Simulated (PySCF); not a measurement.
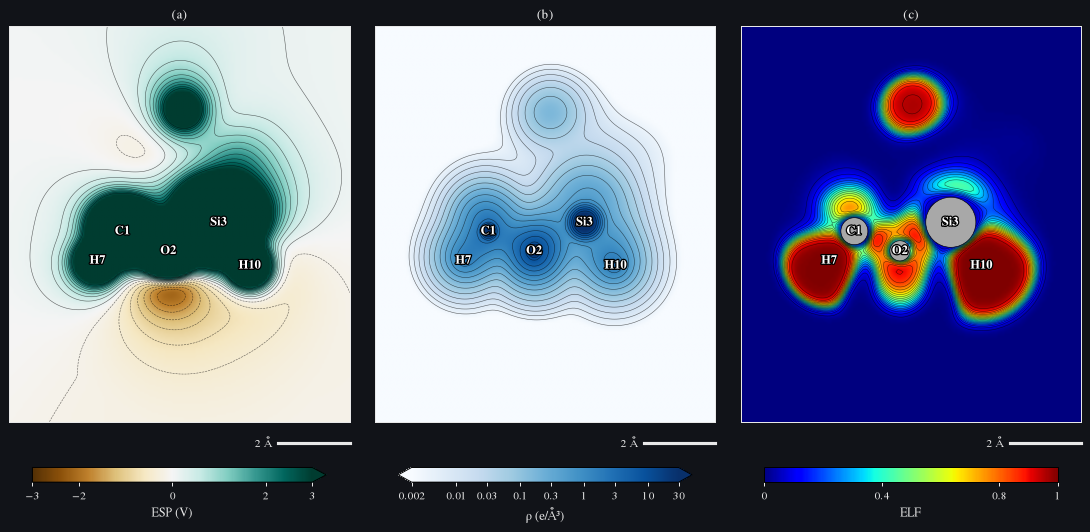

Figure 1: CH10N2OSi2. (a) electrostatic potential; (b) total electron density; (c) ELF on the plane of atoms O2, Si3 and H10. Grey discs cover the atomic cores in the ELF map.

Geometry: GFN2-xTB.

Theory: PBE0/pcSseg-1, SCF density, gas phase, non-relativistic (PySCF 2.14.0).

```xyz
16

C     2.0340    0.9424    0.0015
O     1.7299   -0.2955   -0.5602
Si    0.3255   -1.1126   -0.4425
N     0.1471   -1.6378    1.2044
Si   -1.5414    0.1248   -0.9319
N    -1.7438    1.3270    0.2956
H     3.0185    1.2463   -0.3585
H     1.2950    1.6939   -0.2885
H     2.0560    0.8800    1.0926
H     0.6971   -2.1653   -1.3945
H    -0.6712   -2.1666    1.4597
H     0.9553   -2.0325    1.6637
H    -1.4833    0.9301   -2.1603
H    -2.7288   -0.7454   -1.1018
H    -1.5618    1.0709    1.2532
H    -2.5356    1.9493    0.2563
```

Read the bonding off the picture.

Answer.
- The plane passes through C, O, Si and H nuclei.
- C–O (1.39 Å): ρ at the midpoint is about 2.1 e/Å³, with its minimum of 1.8 e/Å³ about 0.5 Å from C; the ELF peaks at about 0.90 between the atoms, as expected for a polar covalent bond.
- Si–O (1.63 Å): ρ is about 1.2 e/Å³ halfway; the ELF peaks at about 0.85 between the atoms: a polar covalent bond.
- C–H (1.09 Å): ρ is about 2 e/Å³ halfway; the ELF climbs to about 1 towards the hydrogen, as it does in any bond to H: an ordinary covalent bond to hydrogen.
- Si–H (1.47 Å): the density is about 0.82 e/Å³ at the midpoint; the ELF climbs to about 1 towards the hydrogen.
- The ELF also peaks beside O2, away from the bonds: lone-pair regions.
- Outside the dense part of the molecule the potential is most negative (−2.1 V) near O2.

The PBE0/pcSseg-1 NMR shielding run behind this (16 atoms in its input) took 21 s on one thread of Arm Neoverse V2, with a peak memory of 0.85 GiB. The host was shared, so the time is rough.
